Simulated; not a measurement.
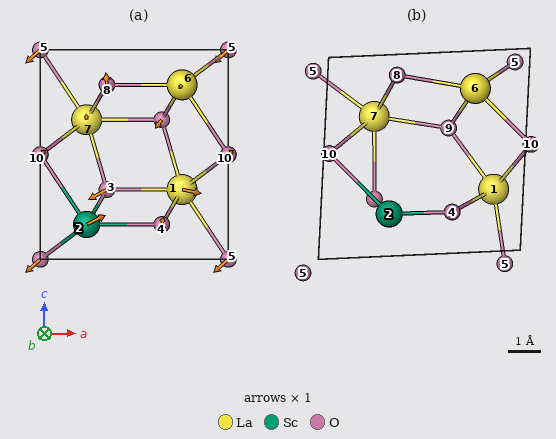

The structure of solid La₃ScO₆ (built on the A-type host type) before (left) and after (right) a relaxation, at one scale. The orange arrows give the displacements (the part carried along by the change of the cell is left out), at their true length.

Style: ball-and-stick. Shown: the cell of the calculation, along the b axis.

Method: DFT, PBE, plane waves, PAW. Set-up: plane-wave cutoff 420 eV; k-point mesh 4 × 6 × 4; occupations fermi dirac; smearing width 0.02 eV; no spin polarisation; cell and atoms relaxed; force threshold 0.005 eV/Å.

### Summarise the run.

Over 14 accepted moves (17 points after the start) the energy falls by 169 meV per atom. The largest force component goes from 2 to 0.00082 eV/Å. Pressure: 2.74 GPa at the start and 0.00 GPa at the end. At 3 points the geometry stayed and the basis and grid were re-selected for the new cell (energy shift of 6.6 meV per atom at most each time). The largest moves relative to the cell, 0.69 Å, are those of Sc2 and O3. Sc2 goes along [2 0 1]. By element the largest moves are Sc 0.69 Å, O 0.68 Å, La 0.64 Å. The volume changes by +5.1 %, with a 5.958 → 6.402 Å (+7.5 %), b 3.832 → 3.903 Å (+1.9 %), c 6.637 → 6.403 Å (−3.5 %), β 90.0° → 84.5°. Some distances before and after: La1–O3 2.381 → 3.790 Å, Sc2–O5 2.654 → 3.843 Å, La1–O3 (another image) 3.577 → 2.618 Å, Sc2–O4 2.381 → 1.996 Å. New bonds form, among them: La1–O3 (another periodic image) (3.58 → 2.62 Å). Bonds break, among them: La1–O3 (2.38 → 3.79 Å), Sc2–O5 (2.65 → 3.84 Å). Among the angles between lasting bonds that change: La1–O5–La7 180.0° → 135.2°, O3–Sc2–O3 112.5° → 142.4°, Sc2–O3–Sc2 112.5° → 142.4°. The space group (tolerance 0.01 Å) goes from Pm (No. 6) to Amm2 (No. 38). Cost: 3 min on 4 threads of Arm Neoverse V1, on a shared host, peak memory 0.63 GiB.
